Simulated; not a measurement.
CF2O2Si

Input

```
crystal:
  periodic: [false, false, false]
  atoms:
    - {symbol: O, position_ang: [1.307603, -1.646418, 0.962296]}
    - {symbol: C, position_ang: [0.629548, -0.835710, 0.462605]}
    - {symbol: O, position_ang: [-0.625133, -1.010617, -0.222484]}
    - {symbol: Si, position_ang: [-0.225017, 0.586529, -0.224433]}
    - {symbol: F, position_ang: [0.092483, 1.265795, -1.598542]}
    - {symbol: F, position_ang: [-1.137284, 1.576520, 0.574360]}
basis:
  gaussian: {orbitals: def2-TZVPP}
hamiltonian: {xc: pbe0, dispersion: d4}
output: {orbitals: {seedname: orbitals}}
```

Command:

```sh
dft run in.yaml --threads 2 --pin off --events-out ev --progress --plain --max-ram 4352MiB
```

Geometry: PBE0-D4/def2-TZVP.

Level of theory: RKS PBE0-D4/def2-TZVPP.

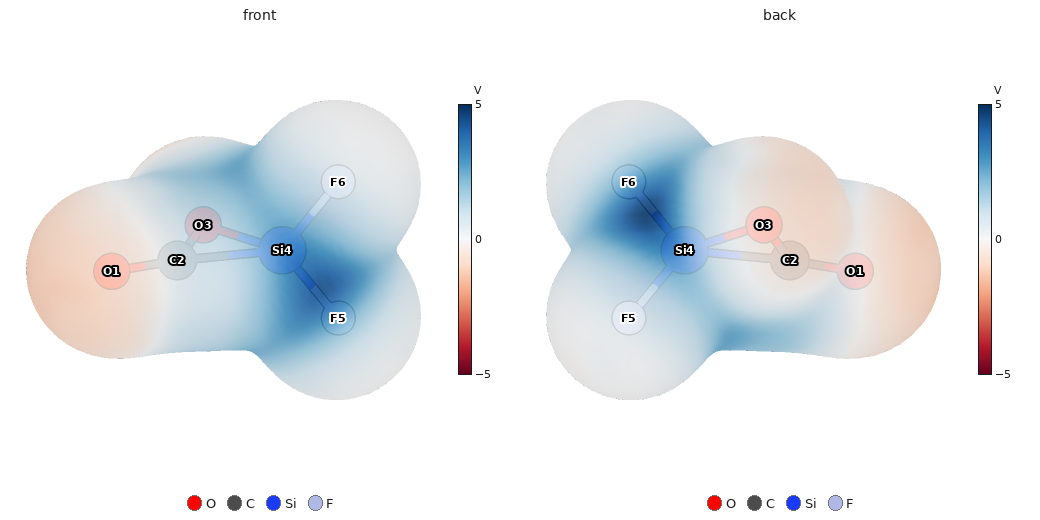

Figure 1. The electrostatic potential painted on the density surface at 0.004 e/bohr³, seen from the front and from behind; red is negative and blue positive.

Describe the electrostatic potential map.

Answer. The most negative region (about −1.1 V) lies over O1, the most positive (about +4.5 V) over Si4. O1 is a likely acceptor of a hydrogen bond.

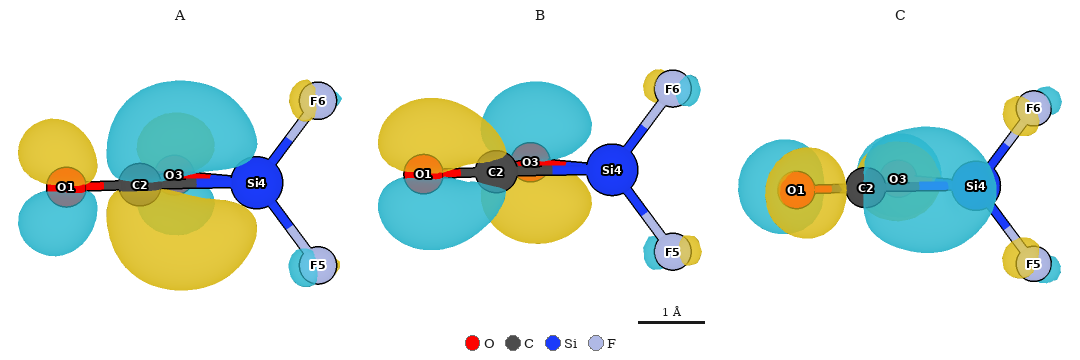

Figure 2. Three frontier orbitals at ±0.15 Å⁻³ᐟ² (yellow and cyan are the two phases), in no order.

Order the three orbitals by energy and name them.

Answer. B is the HOMO−1 (−10.55 eV). By Hirshfeld shares it lies mainly on O3 (about 45 %), O1 (about 35 %) and C2 (about 10 %); largely a combination of lone pairs on O3 and O1. C is the HOMO (−8.38 eV). It lies mainly on O1 (about 35 %), O3 (about 25 %), C2 (about 20 %) and Si4 (about 20 %). A is the LUMO (−1.54 eV). By Hirshfeld shares it lies mainly on C2 (about 40 %), O1 (about 25 %), Si4 (about 20 %) and O3 (about 15 %).

What is the HOMO–LUMO gap?

Answer. 6.84 eV between the orbital energies.

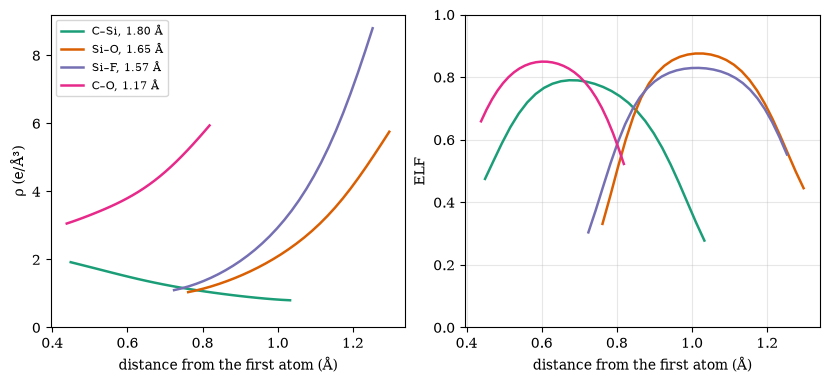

Figure 3. Total electron density and ELF along straight lines between neighbouring atoms. The curves leave out the atomic cores.

Compare the contacts.

Answer. C–Si (1.80 Å): ρ is about 0.93 e/Å³ halfway; the ELF peaks at about 0.80 between the atoms; localised, covalent bonding.
Si–O (1.65 Å): the density is about 1.2 e/Å³ at the midpoint; the ELF peaks at about 0.90 between the atoms, as expected for a polar covalent bond.
Si–F (1.57 Å): ρ at the midpoint is about 1.3 e/Å³; the ELF peaks at about 0.85 in the valence shell of F, 0.5 Å from its nucleus, and is about 0.50 at the midpoint.
C–O (1.17 Å): ρ is about 3.7 e/Å³ halfway; the ELF peaks at about 0.85 between the atoms: a multiple bond.

Time and hardware: the PBE0-D4/def2-TZVPP single point behind this (6 atoms in its input) needed 3.3 s on 2 threads of Arm Neoverse V1. The host was shared with other jobs. The program was a development build.
